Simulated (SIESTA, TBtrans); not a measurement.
# Green-function transport: 11 atomic layers of Si(001) between NiSi2(001) leads (relaxed at zero bias, lead layers held)

Which level of theory is enough for the transmission of 11 atomic layers of Si(001) between NiSi2(001) leads (relaxed at zero bias, lead layers held)? The current runs along the third cell vector; the first and last atoms are layers of the leads.

Main program and level: SIESTA 5.4.2 and TBtrans 5.4.2; PBE, numerical atomic orbitals (DZP), PseudoDojo norm-conserving files converted to PSML; other levels are named step by step, in the first sound run; inputs show where later runs differ.

**1. Set-up**

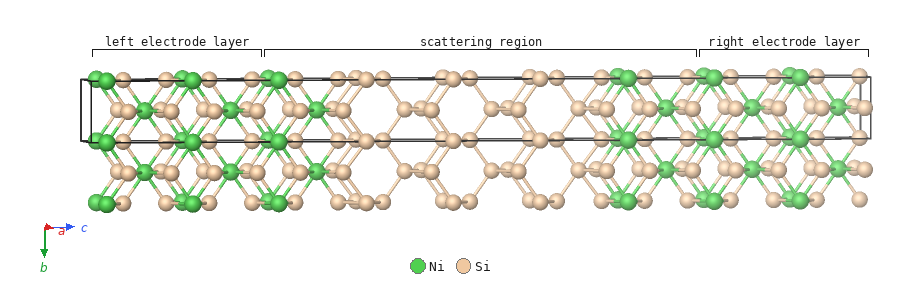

The starting structure, seen from the side, with the c axis across the page (nickel green, silicon light orange). 1×2×1 cells are drawn. Some periodic images of atoms are drawn too.

The cell holds 49 atoms: 12 Ni and 37 Si. Its edges and angles: a = 3.847 Å, b = 3.847 Å, c = 49.302 Å, α = 90.0°, β = 90.0°, γ = 90.0°. Regions: left electrode layer, 12 atoms (4 Ni and 8 Si); scattering region, 25 atoms (4 Ni and 21 Si); right electrode layer, 12 atoms (4 Ni and 8 Si). The structure's axis is c.

**2. Relaxation with the leads held**

Contact distances set the coupling to the leads, so they are relaxed before any transport step; the lead layers are held so that they stay copies of the electrode cell.

Contents of RELAX.fdf:

```
SystemLabel RELAX
NumberOfAtoms 49
NumberOfSpecies 2
%block ChemicalSpeciesLabel
  1 28 Ni
  2 14 Si
%endblock ChemicalSpeciesLabel
LatticeConstant 1.0 Ang
%block LatticeVectors
  3.846661 0.000000 0.000000
  0.000000 3.846661 0.000000
  0.000000 0.000000 49.302500
%endblock LatticeVectors
AtomicCoordinatesFormat Ang
%block AtomicCoordinatesAndAtomicSpecies
  0.000000 0.000000 0.680000 1
  1.923330 0.000000 2.040000 2
  0.000000 1.923330 2.040000 2
  1.923330 1.923330 3.400000 1
  1.923330 0.000000 4.760000 2
  0.000000 1.923330 4.760000 2
  0.000000 0.000000 6.120000 1
  1.923330 0.000000 7.480000 2
  0.000000 1.923330 7.480000 2
  1.923330 1.923330 8.840000 1
  1.923330 0.000000 10.200000 2
  0.000000 1.923330 10.200000 2
  0.000000 0.000000 11.560000 1
  1.923330 0.000000 12.920000 2
  0.000000 1.923330 12.920000 2
  1.923330 1.923330 14.280000 1
  1.923330 0.000000 15.640000 2
  0.000000 1.923330 15.640000 2
  0.000000 0.000000 17.100000 2
  1.923330 0.000000 18.474250 2
  1.923330 1.923330 19.848500 2
  0.000000 1.923330 21.222750 2
  0.000000 0.000000 22.597000 2
  1.923330 0.000000 23.971250 2
  1.923330 1.923330 25.345500 2
  0.000000 1.923330 26.719750 2
  0.000000 0.000000 28.094000 2
  1.923330 0.000000 29.468250 2
  1.923330 1.923330 30.842500 2
  1.923330 0.000000 32.302500 2
  0.000000 1.923330 32.302500 2
  0.000000 0.000000 33.662500 1
  1.923330 0.000000 35.022500 2
  0.000000 1.923330 35.022500 2
  1.923330 1.923330 36.382500 1
  1.923330 0.000000 37.742500 2
  0.000000 1.923330 37.742500 2
  0.000000 0.000000 39.102500 1
  1.923330 0.000000 40.462500 2
  0.000000 1.923330 40.462500 2
  1.923330 1.923330 41.822500 1
  1.923330 0.000000 43.182500 2
  0.000000 1.923330 43.182500 2
  0.000000 0.000000 44.542500 1
  1.923330 0.000000 45.902500 2
  0.000000 1.923330 45.902500 2
  1.923330 1.923330 47.262500 1
  1.923330 0.000000 48.622500 2
  0.000000 1.923330 48.622500 2
%endblock AtomicCoordinatesAndAtomicSpecies
XC.Functional GGA
XC.Authors PBE
PAO.BasisSize DZP
PAO.EnergyShift 0.01 Ry
PAO.SplitNorm 0.15
Mesh.Cutoff 200 Ry
ElectronicTemperature 1200 K
Spin non-polarized
MaxSCFIterations 100
SCF.MustConverge false
SCF.DM.Tolerance 0.001
SCF.H.Tolerance 0.01 eV
SCF.Mixer.Method Pulay
SCF.Mixer.Weight 0.1
SCF.Mixer.History 8
WriteMullikenPop 1
%block kgrid.MonkhorstPack
  3 0 0 0.0
  0 3 0 0.0
  0 0 1 0.0
%endblock kgrid.MonkhorstPack
MD.TypeOfRun Broyden
MD.Steps 14
MD.MaxForceTol 0.1 eV/Ang
MD.MaxDispl 0.15 Ang
Geometry.Must.Converge false
WriteForces true
WriteMDXmol true
%block Geometry.Constraints
  atom [1 -- 12]
  atom [38 -- 49]
%endblock Geometry.Constraints
```

Command:

```bash
$ OMP_NUM_THREADS=1 mpirun -n 4 siesta RELAX.fdf > relax.out
```

Output:

```text
[set-up: chosen lines alone; mixer, timer, moment and ruler lines and repeats of a warning are left out throughout]
                           *  WELCOME TO SIESTA  *
reinit: Reading from file RELAX.fdf
reinit: System Label: RELAX
Semicore shell(s) with  8 electrons included in the valence for Ni
%block PAO.Basis                 # Define Basis set
# WARNING: This information might be incomplete!
Ni                    5                    # Species label, number of l-shells
 n=3   0   1                         # n, l, Nzeta
   2.208
   1.000
 n=4   0   2                         # n, l, Nzeta
   6.167      4.453
   1.000      1.000
 n=3   1   1                         # n, l, Nzeta
   2.442
   1.000
 n=4   1   1                         # n, l, Nzeta
   6.167
   1.000
 n=3   2   2                         # n, l, Nzeta
   3.774      2.322
   1.000      1.000
Si                    2                    # Species label, number of l-shells
 n=3   0   2                         # n, l, Nzeta
   5.392      3.847
   1.000      1.000
 n=3   1   2 P   1                   # n, l, Nzeta, Polarization, NzetaPol
   6.844      4.952
   1.000      1.000
%endblock PAO.Basis
siesta: System type = bulk
initatomlists: Number of atoms, orbitals, and projectors:     49   709   882
redata: Spin configuration                          = none
redata: Mesh Cutoff                                 =   200.0000 Ry
redata: Max. number of SCF Iter                     =      100
Total number of electrons:   364.000000
siesta: k-grid: Number of k-points = 5
  [ 1 -- 12 ]
  [ 38 -- 49 ]
                        Begin Broyden opt. move =      0
Attempting to read DM from file... Failed...
InitMesh: MESH = 36 x 36 x 432 = 559872
InitMesh: Mesh cutoff (required, used) =   200.000   212.193 Ry
[...]
iscf     Eharris(eV)        E_KS(eV)     FreeEng(eV)     dDmax    Ef(eV) dHmax(eV)
   scf:    1   -55651.703717   -57962.709842   -57963.274082  1.716360 -2.905628205.792202
   scf:    2   662514.364476   174757.660542   174757.063954  2.981345 -8.361277**********
   scf:    3   -50165.338966   -52611.197125   -52611.904980  3.397465 -4.177585467.722800
   scf:    4   -59050.371688   -58998.025833   -58998.497804  0.935389 -3.790467 24.510798
   scf:    5   -58979.387066   -59024.049433   -59024.489268  0.116402 -3.823704 18.210924
   scf:    6   -59038.919330   -59037.770995   -59038.148164  0.057092 -3.871918  2.879446
   scf:    7   -59015.147889   -59030.731968   -59031.117242  0.020808 -3.878133 22.100042
   scf:    8   -59038.193883   -59038.136609   -59038.512410  0.016220 -3.881936  2.118183
   scf:    9   -59038.405212   -59038.276905   -59038.652265  0.011059 -3.882091  1.533750
   scf:   10   -59038.456245   -59038.372048   -59038.747140  0.009861 -3.881197  1.283966
   scf:   11   -59038.689659   -59038.552500   -59038.927527  0.026281 -3.878079  0.409679
   scf:   12   -59038.550089   -59038.553712   -59038.928110  0.000872 -3.878348  0.338029
[... 37 or more further cycles, with the geometry moves between them ...]
   scf:   18   -59038.813781   -59038.813790   -59039.176549  0.000097 -3.886398  0.005555
SCF Convergence by DM+H criterion
max |DM_out - DM_in|         :     0.0000969597
max |H_out - H_in|      (eV) :     0.0055554096
SCF cycle converged after 18 iterations
[...]
siesta: E_KS(eV) =           -59038.8138
[...]
Max    0.155483    constrained
[...]
Begin Broyden opt. move =      3
[...]
[... cut ...]
[...]
scf:    9   -59038.807845   -59038.795545   -59039.159827  0.000275 -3.884965  1.196658
   scf:   10   -59038.826511   -59038.818517   -59039.181433  0.000788 -3.887066  0.210874
   scf:   11   -59038.819793   -59038.819475   -59039.182122  0.000167 -3.887511  0.008626
SCF Convergence by DM+H criterion
max |DM_out - DM_in|         :     0.0001667189
max |H_out - H_in|      (eV) :     0.0086257111
SCF cycle converged after 11 iterations
[...]
siesta: E_KS(eV) =           -59038.8195
[...]
Max    0.079898    constrained
[...]
outcoor: Relaxed atomic coordinates (Ang):
[...]
siesta: Final energy (eV):
siesta:  Band Struct. =   -9936.510160
siesta:       Kinetic =   27389.239078
siesta:       Hartree =  155037.805161
siesta:         Edftu =       0.000000
siesta:       Eso     =       0.000000
siesta:    Ext. field =       0.000000
siesta:         Exch. =   -8023.649756
siesta:         Corr. =    -564.843503
siesta:     Bulk bias =       0.000000
siesta:   Exch.-corr. =   -8588.493259
siesta:  Ion-electron = -338475.146061
siesta:       Ion-ion =  105597.775607
siesta:       Ekinion =       0.000000
siesta: D3 dispersion =       0.000000
siesta:         Total =  -59038.819475
siesta:         Fermi =      -3.887511
[...]
WARNING: BASIS_ENTHALPY and BASIS_HARRIS_ENTHALPY files are deprecated. They will be removed in future releases.
[...]
Job completed
Job completed
```

Elapsed: 8.4 min, on 4 MPI ranks of Arm Neoverse N1, shared host; peak memory 1.3 GiB.

Relaxation path:

```
step  energy less that of the first step (eV)
   1                                   0.0000
   2                                  -0.0643
   3                                  -0.1738
```

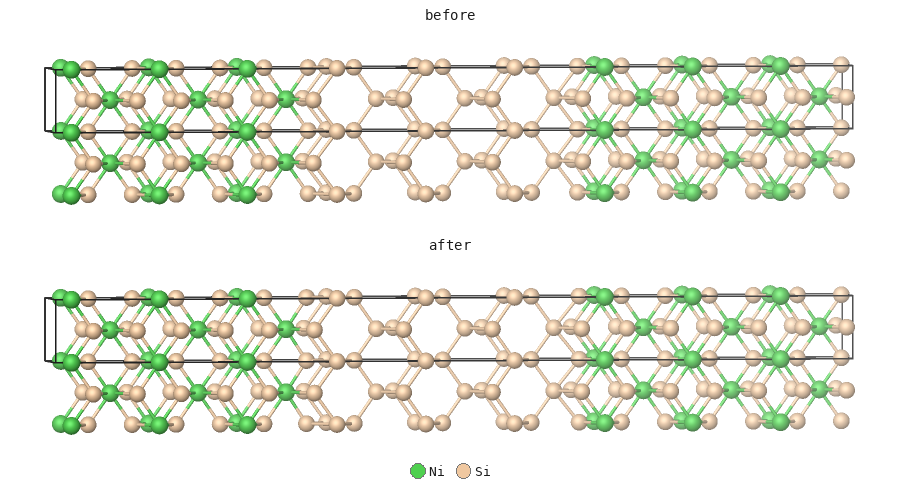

The structure before and after the relaxation, drawn at the same scale.

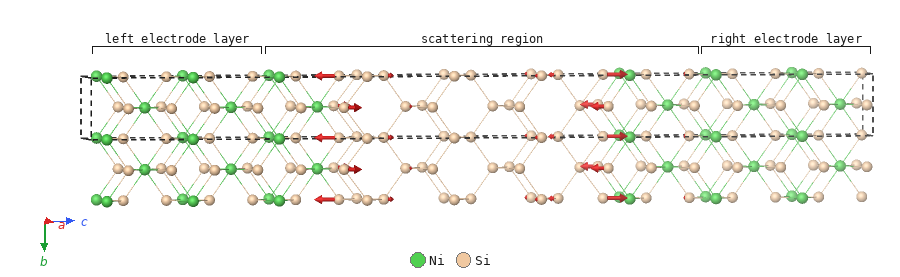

Displacements in the relaxation, exaggerated; the longest in the cell stands for 0.10 Å. 1×2×1 cells are drawn. Some periodic images of atoms are drawn too.

The atoms that moved most (Å):

```csv
atom,dx,dy,dz,length
Si17,0.000,0.000,-0.099,0.099
Si30,0.000,0.000,0.099,0.099
Si18,0.000,0.000,0.066,0.066
Si31,0.000,0.000,-0.066,0.066
Si20,0.000,0.000,0.028,0.028
Si28,0.000,0.000,-0.028,0.028
Si21,0.000,0.000,0.011,0.011
Si27,0.000,0.000,-0.011,0.011
```

This step gave:

```
free energy                            : -59039.1821 eV
Fermi energy                           : -3.888 eV
orbitals                               : 709
largest force component on a free atom : 0.07990 eV/Å
geometry steps                         : 4
```

The path lists 3 of the run's 4 geometries; the energy of the last one is missing from the table. From the first geometry to the last the energy changes by -0.179 eV.

**3. Bulk run of the lead**

This step: PBE, numerical atomic orbitals (DZP), PseudoDojo norm-conserving files converted to PSML; periodic bulk run (SIESTA 5.4.2).

System of this step: principal layer of the lead. The cell holds 12 atoms: 4 Ni and 8 Si. Cell: a = 3.847 Å, b = 3.847 Å, c = 10.880 Å, α = 90.0°, β = 90.0°, γ = 90.0°. The structure's axis is c.

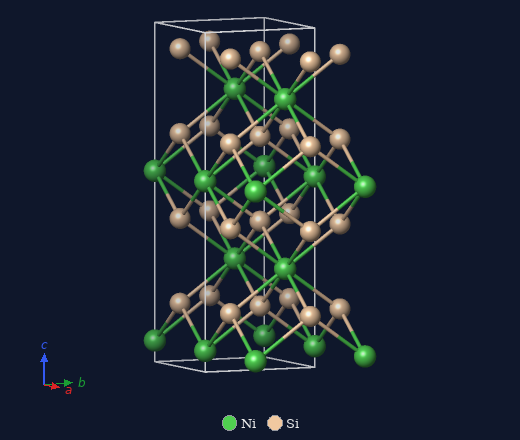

The cell of this step (nickel green, silicon light orange). 2×1×1 cells are drawn. Some periodic images of atoms are drawn too.

The half-infinite leads enter through self-energies, which come from the Hamiltonian of one bulk principal layer. This run also gives the lead's Fermi level, to which the junction is matched.

Contents of ELEC.fdf:

```
SystemLabel ELEC
NumberOfAtoms 12
NumberOfSpecies 2
%block ChemicalSpeciesLabel
  1 28 Ni
  2 14 Si
%endblock ChemicalSpeciesLabel
LatticeConstant 1.0 Ang
%block LatticeVectors
  3.846661 0.000000 0.000000
  0.000000 3.846661 0.000000
  0.000000 0.000000 10.880000
%endblock LatticeVectors
AtomicCoordinatesFormat Ang
%block AtomicCoordinatesAndAtomicSpecies
  0.000000 0.000000 0.680000 1
  1.923330 0.000000 2.040000 2
  0.000000 1.923330 2.040000 2
  1.923330 1.923330 3.400000 1
  1.923330 0.000000 4.760000 2
  0.000000 1.923330 4.760000 2
  0.000000 0.000000 6.120000 1
  1.923330 0.000000 7.480000 2
  0.000000 1.923330 7.480000 2
  1.923330 1.923330 8.840000 1
  1.923330 0.000000 10.200000 2
  0.000000 1.923330 10.200000 2
%endblock AtomicCoordinatesAndAtomicSpecies
XC.Functional GGA
XC.Authors PBE
PAO.BasisSize DZP
PAO.EnergyShift 0.01 Ry
PAO.SplitNorm 0.15
Mesh.Cutoff 300 Ry
ElectronicTemperature 300 K
Spin non-polarized
MaxSCFIterations 200
SCF.MustConverge true
SCF.DM.Tolerance 0.0001
SCF.H.Tolerance 0.001 eV
SCF.Mixer.Method Pulay
SCF.Mixer.Weight 0.05
SCF.Mixer.History 10
WriteMullikenPop 1
%block kgrid.MonkhorstPack
  6 0 0 0.0
  0 6 0 0.0
  0 0 10 0.0
%endblock kgrid.MonkhorstPack
Diag.ParallelOverK true
TS.HS.Save true
TS.DE.Save true
```

Command:

```bash
$ OMP_NUM_THREADS=1 mpirun -n 4 siesta ELEC.fdf > periodic.lead.out
```

Output:

```text
[set-up: chosen lines alone; mixer, timer, moment and ruler lines and repeats of a warning are left out throughout]
                           *  WELCOME TO SIESTA  *
reinit: Reading from file ELEC.fdf
reinit: System Label: ELEC
Semicore shell(s) with  8 electrons included in the valence for Ni
%block PAO.Basis                 # Define Basis set
# WARNING: This information might be incomplete!
Ni                    5                    # Species label, number of l-shells
 n=3   0   1                         # n, l, Nzeta
   2.208
   1.000
 n=4   0   2                         # n, l, Nzeta
   6.167      4.453
   1.000      1.000
 n=3   1   1                         # n, l, Nzeta
   2.442
   1.000
 n=4   1   1                         # n, l, Nzeta
   6.167
   1.000
 n=3   2   2                         # n, l, Nzeta
   3.774      2.322
   1.000      1.000
Si                    2                    # Species label, number of l-shells
 n=3   0   2                         # n, l, Nzeta
   5.392      3.847
   1.000      1.000
 n=3   1   2 P   1                   # n, l, Nzeta, Polarization, NzetaPol
   6.844      4.952
   1.000      1.000
%endblock PAO.Basis
siesta: System type = bulk
initatomlists: Number of atoms, orbitals, and projectors:     12   180   216
redata: Spin configuration                          = none
redata: Mesh Cutoff                                 =   300.0000 Ry
redata: Max. number of SCF Iter                     =      200
Total number of electrons:   104.000000
siesta: k-grid: Number of k-points = 204
Attempting to read DM from file... Failed...
InitMesh: MESH = 48 x 48 x 120 = 276480
InitMesh: Mesh cutoff (required, used) =   300.000   336.207 Ry
[...]
iscf     Eharris(eV)        E_KS(eV)     FreeEng(eV)     dDmax    Ef(eV) dHmax(eV)
   scf:    1   -18777.183513   -19062.535487   -19062.541003  1.597905 -2.177075 38.068477
   scf:    2   -19205.392077   -19143.974505   -19143.979921  0.187295 -2.601278 21.899281
   scf:    3   -19191.070126   -19182.183376   -19182.193745  0.189200 -3.497025  2.023338
   scf:    4   -19178.293443   -19181.232548   -19181.239937  0.065159 -3.787341  3.479572
   scf:    5   -19182.729747   -19182.056577   -19182.064379  0.049859 -3.746356  2.400752
   scf:    6   -19182.173423   -19182.512414   -19182.521744  0.023427 -3.576687  0.840289
   scf:    7   -19182.588806   -19182.573654   -19182.582074  0.006071 -3.618702  0.049018
   scf:    8   -19182.571824   -19182.573442   -19182.581715  0.002244 -3.623916  0.091742
   scf:    9   -19182.574336   -19182.574044   -19182.582371  0.000520 -3.620293  0.026455
   scf:   10   -19182.573887   -19182.574038   -19182.582404  0.000353 -3.617942  0.018081
   scf:   11   -19182.574068   -19182.574054   -19182.582416  0.000074 -3.618247  0.013499
mix: Pulay -- inversion failed, > SVD [rank/size] 4 / 9
   scf:   12   -19182.574049   -19182.574051   -19182.582414  0.000011 -3.618196  0.014276
   scf:   13   -19182.574096   -19182.574080   -19182.582431  0.000100 -3.618898  0.000961
   scf:   14   -19182.574082   -19182.574081   -19182.582431  0.000007 -3.618950  0.000012
SCF Convergence by DM+H criterion
max |DM_out - DM_in|         :     0.0000073206
max |H_out - H_in|      (eV) :     0.0000118662
SCF cycle converged after 14 iterations
[...]
siesta: E_KS(eV) =           -19182.5741
[...]
Max    0.000005    constrained
[...]
siesta: Final energy (eV):
siesta:  Band Struct. =   -3127.168437
siesta:       Kinetic =    8947.798255
siesta:       Hartree =    7856.340555
siesta:         Edftu =       0.000000
siesta:       Eso     =       0.000000
siesta:    Ext. field =       0.000000
siesta:         Exch. =   -2513.966999
siesta:         Corr. =    -165.700561
siesta:     Bulk bias =       0.000000
siesta:   Exch.-corr. =   -2679.667560
siesta:  Ion-electron =  -25004.044324
siesta:       Ion-ion =   -8303.001007
siesta:       Ekinion =       0.000000
siesta: D3 dispersion =       0.000000
siesta:         Total =  -19182.574081
siesta:         Fermi =      -3.618950
[...]
WARNING: BASIS_ENTHALPY and BASIS_HARRIS_ENTHALPY files are deprecated. They will be removed in future releases.
[...]
Mulliken Atomic Populations:
Atom #   charge [q] valence [e]  Species
     1     0.341041   17.658959  Ni
     2    -0.170521    4.170521  Si
     3    -0.170521    4.170521  Si
     4     0.341041   17.658959  Ni
     5    -0.170521    4.170521  Si
     6    -0.170521    4.170521  Si
     7     0.341041   17.658959  Ni
     8    -0.170521    4.170521  Si
     9    -0.170521    4.170521  Si
    10     0.341041   17.658959  Ni
    11    -0.170521    4.170521  Si
    12    -0.170521    4.170521  Si
--------------------
 Total     0.000000
[...]
Job completed
Job completed
```

Elapsed: 71 s, on 4 MPI ranks; peak memory 0.95 GiB.

This step gave:

| Property | Result |
| --- | --- |
| free energy | -19182.5824 eV |
| Fermi energy | -3.619 eV |
| orbitals | 180 |
| largest coupling past the next principal layer | 0 eV |

SIESTA lists orbital radii in bohr. The longest on the lead's atoms, 6.84 bohr, is 3.62 Å, so two such orbitals overlap up to 7.24 Å; the nearest atoms of layers two apart are 12.39 Å apart. The projectors of the pseudopotentials let the Hamiltonian reach a little farther than the overlap.

The open system couples each principal layer to its neighbours alone. The stored Hamiltonian has no element past the next layer.

(Part 1 of 3 ends here.)

[Logs are printed without paths, hosts, clocks, repeated set-up lines and the standing remarks that a program may print on its own settings, such as how far it seeks lower states.]

[Hosts, paths, dates, database ids (printed as entryN), source tags and the programs' standing remarks are cut or masked in the printed files.]

[The hand estimate by Mott's formula is printed only where it lies within 25 % of the full integral.]
